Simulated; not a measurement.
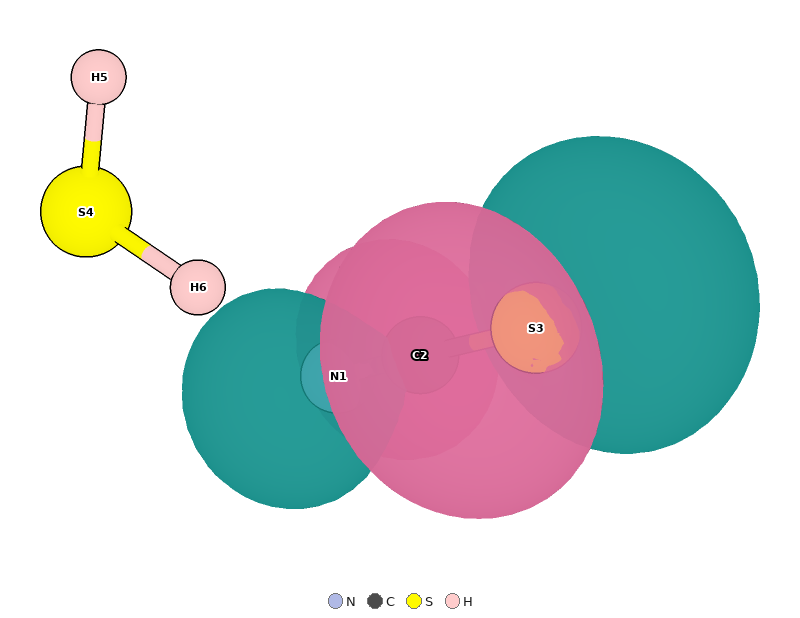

CH₂NS₂ (charge −1). The HOMO at ±0.08 Å⁻³ᐟ² (teal and pink are the two phases), seen at an oblique angle.

Geometry: PBE0-D4/def2-TZVPD; at this geometry the atoms fall into two loosely joined parts.

All numbers below come from RKS PBE0-D4/def2-TZVPPD.

The calculation's input:

```
crystal:
  periodic: [false, false, false]
  atoms:
    - {symbol: N, position_ang: [0.755355, 0.095694, -0.602306]}
    - {symbol: C, position_ang: [1.442567, -0.820861, -0.352003]}
    - {symbol: S, position_ang: [2.413792, -2.096574, -0.013329]}
    - {symbol: S, position_ang: [-1.971354, 1.457630, 0.158490]}
    - {symbol: H, position_ang: [-2.233263, 0.517336, 1.077982]}
    - {symbol: H, position_ang: [-0.752721, 0.865165, -0.200288]}
basis:
  gaussian: {orbitals: "def2-TZVPPD.json"}
total_charge: -1
hamiltonian: {xc: pbe0, dispersion: d4}
output: {orbitals: {seedname: orbitals}}
```

Launched as:

```sh
dft run in.yaml --threads 2 --pin off --events-out ev --progress --plain --max-ram 4352MiB
```

Q: Describe this orbital and give its energy.

A: By Hirshfeld shares it lies mainly on S3 (about 70 %), N1 (about 20 %) and C2 (about 10 %); it changes sign across the molecular plane (π type); π-bonding across N1–C2. Its energy is −1.93 eV.

The PBE0-D4/def2-TZVPPD run behind this (6 atoms in its input) took 3.7 s of wall time on 2 threads of Arm Neoverse V2. The host was shared, so the time is rough. The program was a development build.
